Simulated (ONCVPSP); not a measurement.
**Run report: Cu, pseudopotential generation**

System: copper (Cu, Z = 29), core [Ar], reference valence 3d10 4s1, valence charge 11.
Method: ONCV potential, LDA (Perdew-Wang 92), scalar-relativistic, made with ONCVPSP 4.0.1.

## Input file
```
# ATOM AND REFERENCE CONFIGURATION
# atsym  z   nc   nv     iexc    psfile
  Cu 29.00    5    2  -001012      upf
#
#   n    l    f
    1    0    2.00
    2    0    2.00
    2    1    6.00
    3    0    2.00
    3    1    6.00
    3    2   10.00
    4    0    1.00
#
# PSEUDOPOTENTIAL AND OPTIMIZATION
# lmax
    2
#
#   l,   rc,      ep,       ncon, nbas, qcut
    0    1.75    0.00    3    7    4.40
    1    1.75    0.12    5   10    4.30
    2    1.05    0.00    4    9   12.00
#
# LOCAL POTENTIAL
# lloc, lpopt,  rc(5),   dvloc0
    4    1    1.00    0.00
#
# VANDERBILT-KLEINMAN-BYLANDER PROJECTORs
# l, nproj, debl
    0    1    0.40
    1    2    1.20
    2    2    0.90
#
# MODEL CORE CHARGE
# icmod, fcfact, rcfact
    3    3.75    1.50
#
# LOG DERIVATIVE ANALYSIS
# epsh1, epsh2, depsh
   -2.00    5.00    0.02
#
# OUTPUT GRID
# rlmax, drl
    6.00    0.01
#
# TEST CONFIGURATIONS
# ncnf
    4
# nvcnf
#   n    l    f
    2
    3    2   10.00
    4    0    0.00
#
    2
    3    2    9.00
    4    0    0.00
#
    2
    3    2    8.00
    4    0    0.00
#
    2
    3    2   10.00
    4    0    0.50
#
```

Launched with:
```bash
oncvpsp.x < Cu.dat > Cu.out
```

## Output (extracts)
```
ONCVPSP  (Optimized Norm-Conservinng Vanderbilt PSeudopotential)
scalar-relativistic version 4.0.1

#   n    l    f        energy (Ha)
    1    0    2.00    -3.2461996E+02
    2    0    2.00    -3.8968717E+01
    2    1    6.00    -3.3678021E+01
    3    0    2.00    -4.1949477E+00
    3    1    6.00    -2.6471307E+00
    3    2   10.00    -1.9566612E-01
    4    0    1.00    -1.7853985E-01

Reference configufation results
  iterations    39
  all-electron total energy (Ha)   -1.65226354D+03

Begin loop to  construct optimized pseudo wave functions
and semi-local pseudopoentials for all angular momenta

Calculating optimized projector #   1

 for l=   0

    Fraction of norm inside rc  0.150870
    Optimizing pswf for qcut=   4.40 a_B^-1,  ecut=   9.69 Ha
    Residual kinetic energy error=  7.99D-06 Ha

    Energy error per electron        Cutoff
         Ha          eV             Ha
         0.01000     0.27211        3.53
         0.00100     0.02721        5.80
         0.00010     0.00272        7.54
         0.00001     0.00027        9.77

   Wellstate for l =  1  n =  4
     eigenvalue =   0.1200
     asymptotic potential =   0.6200
     half-point radius =  4.2162

   Wellstate for l =  1  n =  5
     eigenvalue =   1.3200
     asymptotic potential =   1.8200
     half-point radius =  3.6782

Calculating optimized projector #   1

 for l=   1

    Fraction of norm inside rc  0.114145
    Optimizing pswf for qcut=   4.31 a_B^-1,  ecut=   9.28 Ha
    Residual kinetic energy error=  3.20D-03 Ha

    Energy error per electron        Cutoff
         Ha          eV             Ha
         0.01000     0.27211        1.53
         0.00100     0.02721       45.56
         0.00010     0.00272      104.41
         0.00001     0.00027      115.91

Calculating optimized projector #   2

 for l=   1

    Fraction of norm inside rc  0.175893
    Optimizing pswf for qcut=   4.31 a_B^-1,  ecut=   9.28 Ha
    Residual kinetic energy error=  2.12D-02 Ha

    Energy error per electron        Cutoff
         Ha          eV             Ha
         0.01000     0.27211       13.81
         0.00100     0.02721      108.86
         0.00010     0.00272      136.17
         0.00001     0.00027      148.36

   Wellstate for l =  2  n =  4
     eigenvalue =   0.7043
     asymptotic potential =   1.2043
     half-point radius =  3.8600

Calculating optimized projector #   1

 for l=   2

    Fraction of norm inside rc  0.626419
    Optimizing pswf for qcut=  11.98 a_B^-1,  ecut=  71.81 Ha
    Residual kinetic energy error=  7.12D-04 Ha

    Energy error per electron        Cutoff
         Ha          eV             Ha
         0.01000     0.27211       59.24
         0.00100     0.02721       69.97
         0.00010     0.00272      250.40
         0.00001     0.00027      427.55

Calculating optimized projector #   2

 for l=   2

    Fraction of norm inside rc  0.080683
    Optimizing pswf for qcut=  11.98 a_B^-1,  ecut=  71.81 Ha
    Residual kinetic energy error=  1.73D-04 Ha

    Energy error per electron        Cutoff
         Ha          eV             Ha
         0.01000     0.27211       52.19
         0.00100     0.02721       64.22
         0.00010     0.00272       75.94
         0.00001     0.00027      155.22

Construct Vanderbilt / Kleinmman-Bylander projectors

B matrix Hermiticity error, ll=   1
   1   2    4.6692E-05

  Orthonormal projector coefficients -1.6499E+01  3.1104E+00

B matrix Hermiticity error, ll=   2
   1   2    1.0302E-04

  Orthonormal projector coefficients -1.6554E+01 -5.6259E+00

Model core correction analysis
  based on d2Exc/dn_idn_j

d2excae - all-electron derivatives

   -2.406293D-02   -7.434485D-03
   -7.431552D-03   -3.348891D-02

d2excps - pseudofunction derivatives with no core correction

   -4.041391D-02   -8.065011D-03
   -8.062049D-03   -3.415949D-02

rms 2nd derivative error    8.194501E-03

rmatch, rhocmatch    0.9005    9.3305

Teter function model core charge with specified parameters

d2excps - pseudofunction derivatives with core correction

   -2.894827D-02   -7.378062D-03
   -7.375060D-03   -3.385600D-02

rms 2nd derivative error    2.449885E-03

Pseudoatom total energy  -49.756475

Diagnostic tests using Vanderbilt-Kleinman-Bylander pseudopotentials
  1 or more projectors used as specified by nproj input data

   l    rcore       rmatch      e in        delta e   norm test  slope test

   0   1.7598629   1.8132961  -0.1785398  -0.0000112   0.9999652   1.0001055

   1   1.7598629   1.8132961   0.1200000   0.0000056   1.0001605   1.0001605
run_diag: lschvkbbe ERROR   2   2   1  60  1.32000001E+00  1.13800001E+00
   1   1.7598629   1.8132961   1.3200000  -0.1820000   0.0992323   0.1618458

   2   1.0520890   1.0840327  -0.1956661  -0.0000049   1.0001409   1.0001411
   2   1.0520890   1.0840327   0.7043339  -0.0000050   1.0002860   1.0002860

 Testing for bound ghosts
   n   l    E NL Schr. Eq   E Basis Diag.   E Cutoff

       0                       -2.092120     40.01  WARNING - GHOST(-)
   1   0       -0.178551       -0.149245     40.01

       1                       -2.013938    160.37  WARNING - GHOST(-)
   2   1       -0.028728        0.070050    160.37

   3   2       -0.195671       -0.175993    400.15

 Testing for highly-localized positive-energy ghosts
       l    <radius>/rc     E Basis Diag.   E Cutoff

Test configuration 0

   n   l     f        eae           eps        diff
   1   0  2.0000 -324.61996195
   2   0  2.0000  -38.96871653
   2   1  6.0000  -33.67802090
   3   0  2.0000   -4.19494765
   3   1  6.0000   -2.64713068
   3   2 10.0000   -0.19566612   -0.19567103   -4.91D-06
   4   0  1.0000   -0.17853985   -0.17855103   -1.12D-05

    Total energies and differences
      AE_ref= -1.65226354D+03  AE_tst= -1.65226354D+03  dif=  0.00D+00
      PS_ref= -4.97564751D+01  PS_tst= -4.97564751D+01  dif=  2.06D-13
      PSP excitation error= -2.06D-13

Test configuration 1

psatom: WARNING lschvkbb convergence error n,l,iter=   1   0  45
ea(ii),et,emin,emax -3.977891E-01 -4.046519E-01 -4.046519E-01 -4.046519E-01
run_config: WARNING for fully non-local PS atom, stg. 1
 WARNING no output for configuration 2

Test configuration 2

psatom: WARNING lschvkbb convergence error n,l,iter=   1   0  12
ea(ii),et,emin,emax -2.705112E-01 -2.822471E-01 -2.822471E-01 -2.822471E-01
run_config: WARNING for fully non-local PS atom, stg. 1
 WARNING no output for configuration 3

Test configuration 3

psatom: WARNING lschvkbb convergence error n,l,iter=   3   2   3
ea(ii),et,emin,emax -1.956710E-01 -2.152381E-01 -2.152381E-01 -2.152381E-01
run_config: WARNING for fully non-local PS atom, stg. 1
 WARNING no output for configuration 4

Test configuration 4

   n   l     f        eae           eps        diff
   1   0  2.0000 -324.77185203
   2   0  2.0000  -39.11635318
   2   1  6.0000  -33.82604311
   3   0  2.0000   -4.34683201
   3   1  6.0000   -2.79953617
   3   2 10.0000   -0.34780637   -0.34712550    6.81D-04
   4   0  0.5000   -0.30830996   -0.30875657   -4.47D-04

    Total energies and differences
      AE_ref= -1.65226354D+03  AE_tst= -1.65214225D+03  dif=  1.21D-01
      PS_ref= -4.97564751D+01  PS_tst= -4.96351228D+01  dif=  1.21D-01
      PSP excitation error= -7.08D-05
```

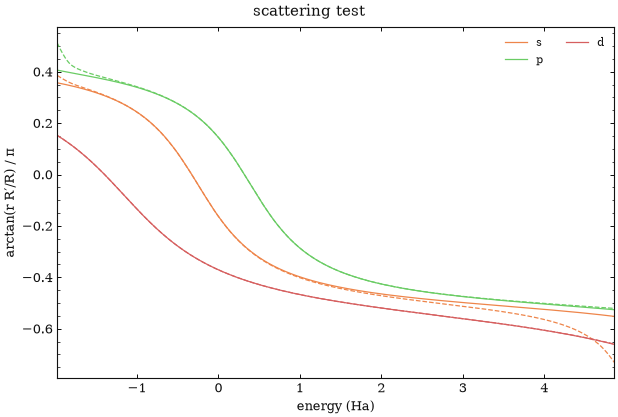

*Unwrapped phase arctan(r R′/R) in units of π against energy, all-electron (solid) and pseudo (dashed); the pseudo phase is matched to the all-electron one at the reference energy. Here R(r) is the radial function. Not drawn: f: not judged.*

- Ghost states: the plot shows none: the two phases stay within 0.57 rad of each other in all channels drawn. The separate test gives: GHOST(-) flagged for s at -56.9 eV, p at -54.8 eV; no localised positive-energy state flagged. The bound ghosts lie below the range of the plot.
- Range over which the phases agree within 0.05 rad: s: between about -1.9 and 3.1 Ha; p: from about -1.7 Ha upwards; d: over the whole range drawn.

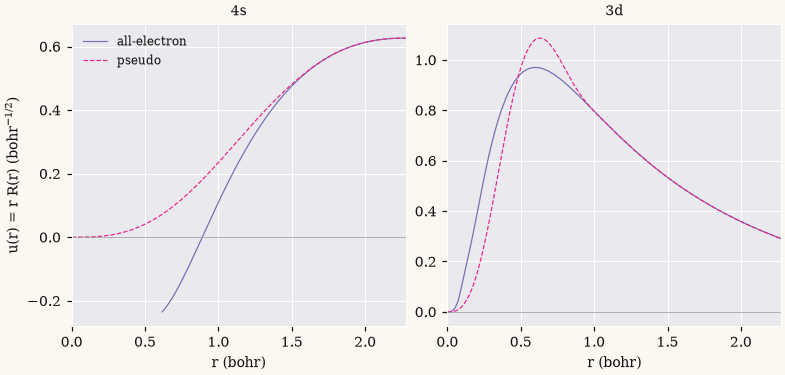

*Pseudo-waves (dashed) against the all-electron radial functions (solid). The innermost oscillations of some all-electron curves aren't drawn. Reference configuration 3d10 4s1.*

- Matching radii: 4s at 1.75 bohr; 3d at 1.05 bohr. The curves merge smoothly, so the plot gives these only roughly.
- Nodes of the pseudo-waves: 4s has no node; 3d has no node. The potential isn't sound: its ghost test gives GHOST(-) flagged for s at -56.9 eV, p at -54.8 eV; no localised positive-energy state flagged.

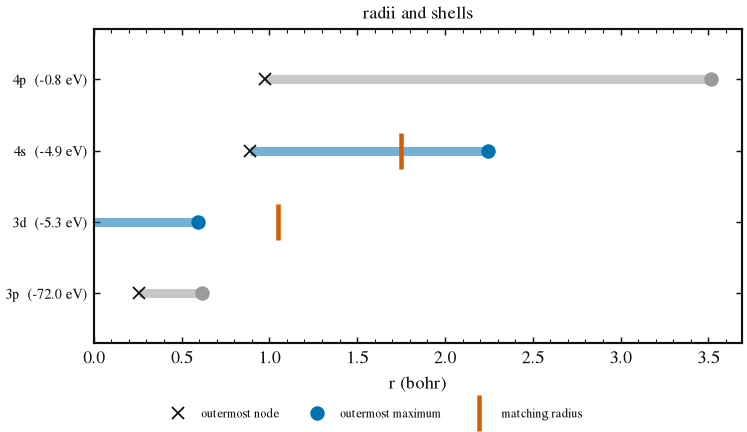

*Outer shells of the all-electron reference atom: each bar runs from the outermost node (or the nucleus) to the outermost maximum of u(r); the tick is the radius chosen for the pseudo-wave. Shells without a tick have no pseudo-wave of their own. Levels, nodes and maxima are from ld1.x, scalar-relativistic.*

- Radii against the shells: 3d: 1.05 bohr, outside the maximum; 4s: 1.75 bohr, between node and maximum.

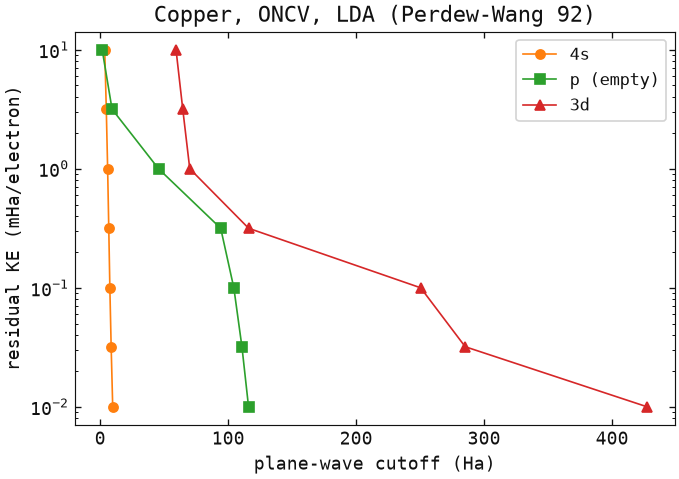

*Residual kinetic energy of the pseudo-waves (the first of each channel, and further valence shells) beyond the plane-wave cutoff, as the generator prints it.*

- Cutoffs for 1 mHa per electron: 3d: 70 Ha; p (empty): 46 Ha; 4s: 5.8 Ha.
- Hardest wave at 1 mHa per electron: 3d, with rc = 1.05 bohr and qcut = 12 1/bohr. The optimisation minimises, but can't always remove, the kinetic energy above qcut²/2 = 72.0 Ha, and a larger rc would as a rule soften the wave at some cost in transferability.
- Cutoffs for the occupied states: 70 Ha for 1 mHa and 250 Ha for 0.1 mHa per electron. The first is set by 3d.

## Summary

- outcome: generated, with a ghost state
- cutoffs needed: 70 Ha and 250 Ha (the cutoffs at which the residual kinetic energy of the hardest occupied pseudo-wave falls to 1 and 0.1 mHa per electron)
- ghost test: GHOST(-) flagged for s at -56.9 eV, p at -54.8 eV; no localised positive-energy state flagged
- configuration tests: 3 of 4 tests not solved
- rms error of d²Exc/dni dnj: 8.19 mHa without and 2.45 mHa with the model core
- largest excitation error among the tests solved: -1.9 meV (all-electron minus pseudo) for 3d10 4s0.5
- range over which the phases arctan(r R′/R) at the test radius agree within 0.05 rad (a looser test near the poles than one of phase shifts): s: between about -1.9 and 3.1 Ha; p: from about -1.7 Ha upwards; d: over the whole range computed; f: not judged, local potential alone
- hardware: 1 CPU thread, shared host
- wall time: 2.9 s

## Notes

The potential has a bound ghost state, so it can't be used as it stands. Warnings of the program, in the generation or the tests: psatom: WARNING lschvkbb convergence error n,l,iter= 1 0 12; psatom: WARNING lschvkbb convergence error n,l,iter= 1 0 45; psatom: WARNING lschvkbb convergence error n,l,iter= 3 2 3.
